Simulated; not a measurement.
# Electrostatic potential of Ba/Cu(111)

A slab of Ba/Cu(111) between vacuum on both sides (RPBE, 7 × 7 k-points in the plane). The curve is the electrostatic potential energy of an electron, averaged over planes parallel to the surface; zero is the Fermi level.

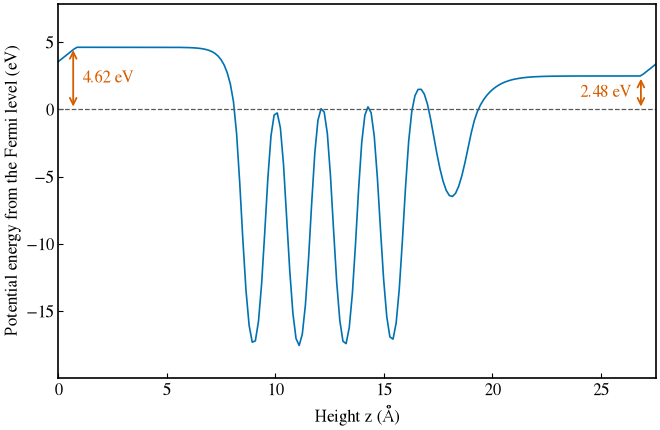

Away from the slab the potential is flat, and its height above the Fermi level is the work function: 2.48 eV on the upper face and 4.62 eV on the lower one. The difference of 2.14 eV is the step that the slab's dipole makes between its two sides. The kink at the cell's edge is the counter-step of the dipole correction. There is one Ba atom to 22.6 Å² of surface. Ba sits on the upper face alone, in fcc hollows; whether it would rather sit elsewhere isn't told here. The lower face is bare. Near the atoms the curve depends on how their cores are smoothed; only its flat parts count here. With so few layers the work function can still change by about a tenth of an eV as the slab grows.

Values given without a source come from calculations.

Cost of the run (relaxation of atoms and DOS, RPBE, BaCu16, 17 atoms, k-mesh 7×7×1, cutoff 420 eV): 6.1 min of wall time on 4 threads of Arm Neoverse V2, shared host.
